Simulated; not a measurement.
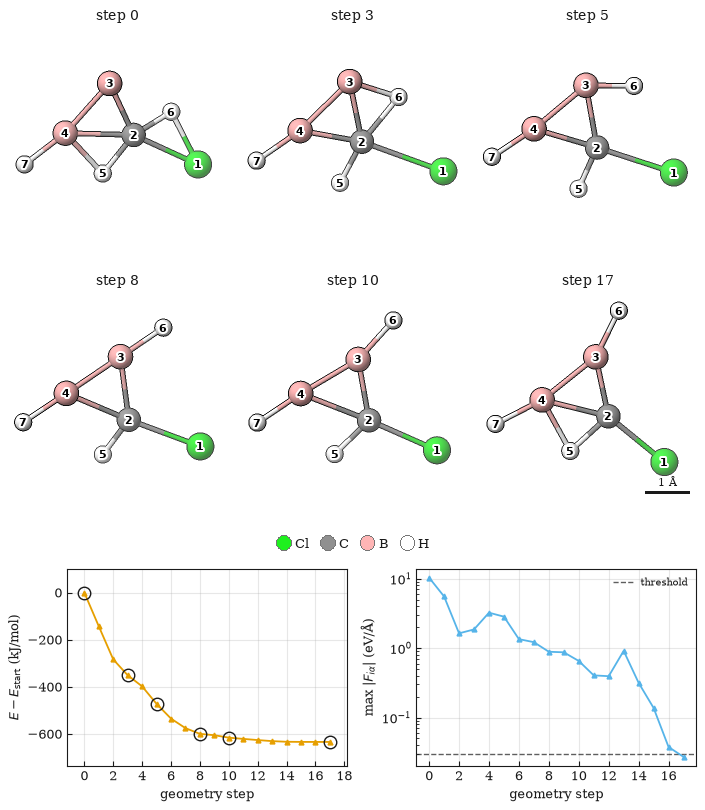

Frames of a relaxation of CH3B2Cl, marked on the history of the run. Style: ball-and-stick. Shown at a tilt.



All numbers below come from RKS PBE-D4/def2-SVP. (force threshold 0.03 eV/Å; at most 250 steps)

Q: Describe the path.

A: The atom that moves furthest after the best rigid fit is H6 (1.75 Å). Largest moves by element: H 1.75 Å, Cl 0.77 Å, B 0.56 Å, C 0.43 Å. Among the contacts that change: Cl1–H6 1.388 → 3.813 Å, C2–H6 1.060 → 2.512 Å, B3–H6 1.807 → 1.199 Å, Cl1–C2 1.730 → 1.755 Å. New bonds form: B3–H6 (1.81 → 1.20 Å). Bonds break: C2–H6 (1.06 → 2.51 Å), Cl1–H6 (1.39 → 3.81 Å). The energy falls by 633.9 kJ/mol in 17 geometry steps. The largest force component goes from 10 to 0.027 eV/Å. Cost: 18 s on 2 threads of Arm Neoverse V2, on a shared host. From step 0 to 3: H6 moves most (0.45 Å), energy −350.6 kJ/mol. From step 3 to 5: H6 moves most (0.36 Å), energy −121.4 kJ/mol. From step 5 to 8: H6 moves most (0.54 Å), energy −127.6 kJ/mol. From step 8 to 10: H6 moves most (0.21 Å), energy −16.1 kJ/mol. From step 10 to 17: Cl1 moves most (0.39 Å), energy −18.2 kJ/mol.
